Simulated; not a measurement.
Input file:

```
crystal:
  periodic: [false, false, false]
  atoms:
    - { symbol: Si, position_ang: [0.0, 0.0, 0.0] }
    - { symbol: H, position_ang: [0.0, 0.0, 1.46] }
    - { symbol: F, position_ang: [1.4994, 0.0, -0.5295] }
    - { symbol: F, position_ang: [-0.7489, 1.2974, -0.5295] }
    - { symbol: H, position_ang: [-0.6877, -1.1914, -0.4862] }
basis:
  gaussian: { orbitals: "6-31G*" }
hamiltonian:
  xc: pbe0
relax:
  f_tol: 0.02
  max_steps: 40
output:
  orbitals: {}
```

Run with:

```sh
dft run input.yaml --threads 1 --pin off --max-ram 2048MiB --backend cpu --events-out ev --progress --plain --runs-dir out
```

The fields are those of the run's last geometry, not of the input's.

Level of theory: RKS PBE0/6-31G* in the program.

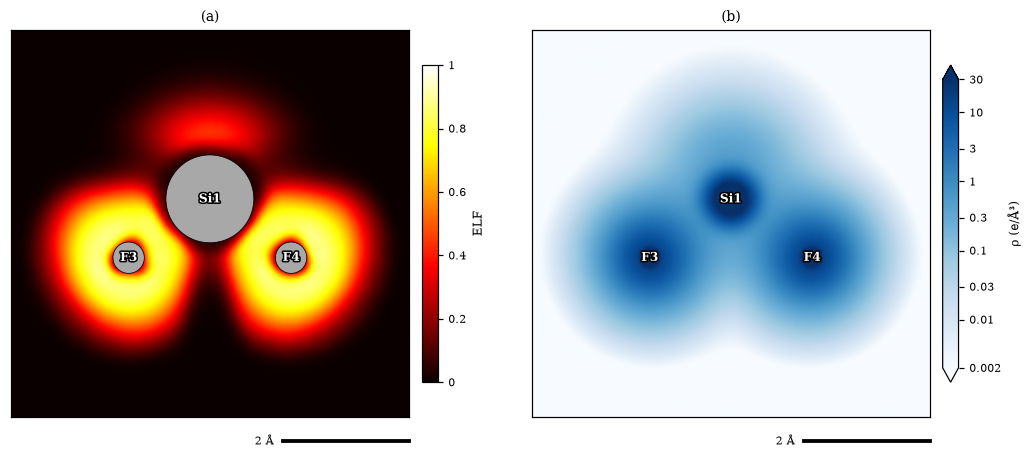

F$_{2}$H$_{2}$Si. (a) electron localisation function; (b) total electron density on the plane of atoms F3, Si1 and F4. Grey discs cover the atomic cores in the ELF map.

Read the bonding off the picture.

Answer. Atoms in the plane: Si and F. Si–F (1.60 Å): ρ is about 1.1 e/Å³ halfway; the ELF peaks at about 0.85 in the valence shell of F, 0.6 Å from its nucleus, and is about 0.40 at the midpoint. The ELF also peaks beside F3 and F4, away from the bonds: lone-pair regions.

The PBE0/6-31G* relaxation behind this (5 atoms in its input) took 6.1 s of wall time on one thread of Arm Neoverse V1, with a peak memory of 0.1 GiB. The host was shared, so the time is rough. The program was a development build.
